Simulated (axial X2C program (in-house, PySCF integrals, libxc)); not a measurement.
# SeC: relativistic diatomic calculation

SeC, single determinant with Ω = 0. The distance is the PBE0 minimum at charge 0. Computed at this level: expectation values, HF and Kohn-Sham, two-component X2C with atomic mean-field Coulomb and Gaunt terms, Se dyall-cv3z, C dyall-v3z (cores contracted) (axial X2C program (in-house, PySCF integrals, libxc)).

### Results in brief

```
   quantity                                                                  value
    outcome                                                              converged
   hardware  1 thread of Arm Neoverse V1, 112 GiB of memory available, shared host
  wall time                                                                  1.7 s
peak memory                                                               0.27 GiB
```

### The input
```
{"zs": [34, 6], "q": 0, "bas": ["dyall-cv3z", "dyall-v3z"], "r0": 1.74, "levels": ["PBE0", "HF", "PBE50", "TPSSh", "PBE"], "nst": 3}
```

The line is the task of a batch: nuclear charges, charge, bases, the levels to run, a first guess of the distance and further settings. This report covers the levels named above. The log is that of the reference distance, started from orbitals converged before.

Launched within a batch (the task file carries these settings):
```bash
python <driver script> task.json out
```

### Output
```
two-component X2C + atomic mean field  PBE0
basis functions 144  fitting functions 845  grid points 5074
iter        total energy     max residual
   1      -2466.835259289     1.81e-05
   2      -2466.835259289     3.25e-05
   3      -2466.835259298     6.98e-06
   4      -2466.835259299     2.18e-06
converged
one-electron -3556.71772924  Coulomb 1119.67267590  exact exchange -22.96379539  xc functional -70.61035477  nuclear repulsion 64.68073758  atomic mean-field constant -0.89679339
```

### Expectation values by level of theory

| quantity | PBE0 | HF | PBE50 | TPSSh | PBE |
| --- | --- | --- | --- | --- | --- |
| effective field for an electron dipole moment (GV/cm) | – | – | – | – | – |
| field gradient at the first nucleus (a.u.) | −1.45 | −0.897 | −1.32 | −1.36 | −1.57 |
| field gradient at the second nucleus (a.u.) | −0.946 | −1.19 | −1.02 | −0.928 | −0.871 |
| A∥/gI, first nucleus (MHz) | – | – | – | – | – |
| A∥/gI, second nucleus (MHz) | – | – | – | – | – |

Each column comes from one determinant, in a basis with contracted cores. A dash marks a value that vanishes by symmetry, wasn't computed or didn't converge. The spread over the levels shows only part of the uncertainty.

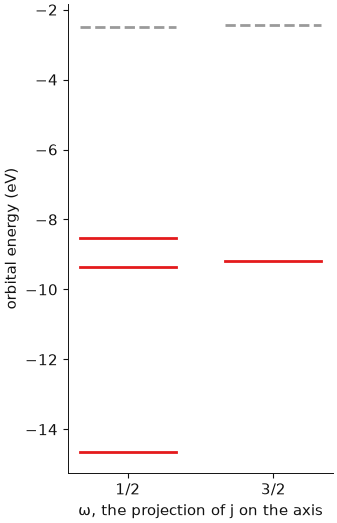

Figure 1. Orbital energies (PBE0) near the frontier at 1.67 Å, filled (solid) and empty (dashed); the Kramers partners at −ω are degenerate and not drawn. The highest filled spinor (1/2; 53 % C p, 21 % C s) lies at −8.53 eV, the lowest empty one (1/2; 57 % C p, 28 % Se p) at −2.51 eV.
